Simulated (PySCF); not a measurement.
## EPR calculation, with input and output: Ge$_{3}$AsH$_{9}$ (charge −1)

System: Ge$_{3}$AsH$_{9}$, charge −1, multiplicity 2.
Method: UKS B3LYP, def2-TZVP-core on As Ge, pcH-1 on H, non-relativistic, mean-field spin-orbit, GIAO (PySCF 2.14.0).

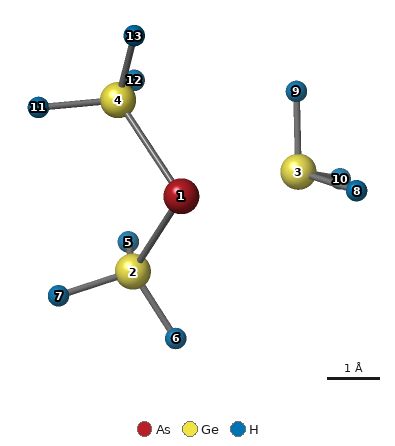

Fig. 1: The structure (ball-and-stick view, seen at a tilt; atoms are numbered from 1 in the order of the input). Sticks mark near contacts. Bond lengths as drawn: As–Ge 2.39 Å and Ge–H 1.55 to 1.61 Å.

### Input file
```
{"job": {"kind": "epr"}, "charge": -1, "multiplicity": 2}
As    -0.622941     1.369465     0.065466
Ge     1.216574     0.995261    -1.421732
Ge    -1.637110    -1.360202    -0.671195
Ge     0.599904     0.540446     1.944060
H      1.958065    -0.356040    -1.236491
H      0.731579     1.037012    -2.896114
H      2.329455     2.088319    -1.332405
H     -3.079180    -0.881465    -1.085242
H     -1.885176    -1.810868     0.815521
H     -1.595459    -2.791775    -1.398860
H      1.904553     1.321515     2.292808
H      1.045133    -0.943939     1.822399
H     -0.275886     0.632788     3.224648
```

The first line tells a small driver script what to run in PySCF; the rest is the geometry in Å.

Launched with:
```bash
OMP_NUM_THREADS=1 python <driver script> task.json out
```

### What the program printed
```
UKS, coarse grid
  cycle   1  E = -8472.38780580  |g| = 2.61e+00
  cycle   2  E = -8472.34213385  |g| = 1.42e+00
  cycle   3  E = -8472.49641485  |g| = 6.97e-01
  cycle   4  E = -8472.57067001  |g| = 1.58e-01
  cycle   5  E = -8472.57878770  |g| = 2.77e-02
  cycle   6  E = -8472.57908569  |g| = 1.02e-02
  cycle   7  E = -8472.57916554  |g| = 1.81e-03
  cycle   8  E = -8472.57916529  |g| = 8.34e-04
UKS, final grid
  cycle   1  E = -8472.57919471  |g| = 9.96e-04
  cycle   2  E = -8472.57919370  |g| = 1.70e-03
  cycle   3  E = -8472.57919526  |g| = 1.89e-04
  cycle   4  E = -8472.57919527  |g| = 4.96e-05
  cycle   5  E = -8472.57919527  |g| = 2.12e-05
E = -8472.57919527 Eh   <S^2> = 0.7542 (exact 0.7500)
g shifts (ppm)      1          2          3
  rmc          -175       -175       -175
  gc             17         86         99
  oz_so        1739       4371      14311
  total        1582       4283      14236
hyperfine (MHz)  atom isotope    a_iso     a_fc   dipolar eigenvalues
    0  75As     146.09     165.45   -117.24   -113.14    230.38
    1  73Ge      -6.70      -6.72     -0.60     -0.14      0.73
    2  73Ge    -322.83    -324.51    -28.38     11.90     16.48
    3  73Ge       6.34       6.25     -0.83      0.12      0.71
    4    1H       0.45       0.41     -1.94     -0.56      2.50
    5    1H      -0.36      -0.38     -1.64     -0.49      2.12
    6    1H      -4.11      -4.08     -1.30     -0.54      1.84
    7    1H       3.07       3.01     -3.87     -0.72      4.59
    8    1H      -1.03      -1.08     -3.94     -0.70      4.64
    9    1H     197.39     197.32     -3.43      0.56      2.87
   10    1H      16.12      16.13     -1.34     -0.60      1.94
   11    1H       9.84       9.81     -1.63     -0.50      2.13
   12    1H      -1.48      -1.47     -1.38     -0.55      1.93
```

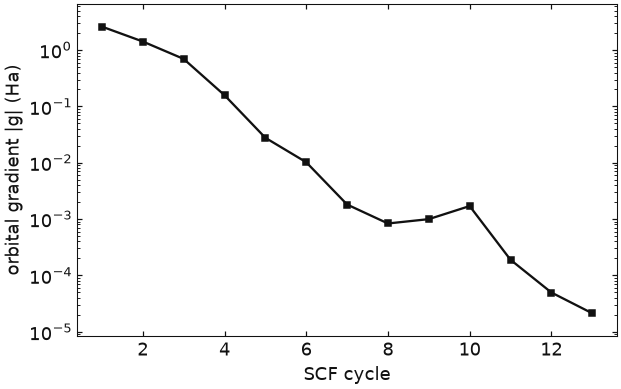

Fig. 2: Convergence of the self-consistent field: orbital gradient |g| against the SCF cycle. All cycles printed in the log are drawn one after another.

### Key numbers

| quantity | value |
| --- | --- |
| outcome | converged |
| total energy | −8472.579195 hartree |
| ⟨S²⟩ | 0.754 |
| isotropic g | 2.0090 |
| hardware | 1 CPU thread, shared host |
| wall time | 11 min |
| peak memory | 2.4 GiB |

Hardware: one thread of Intel Xeon 6975P-C. The machine was shared with other jobs.
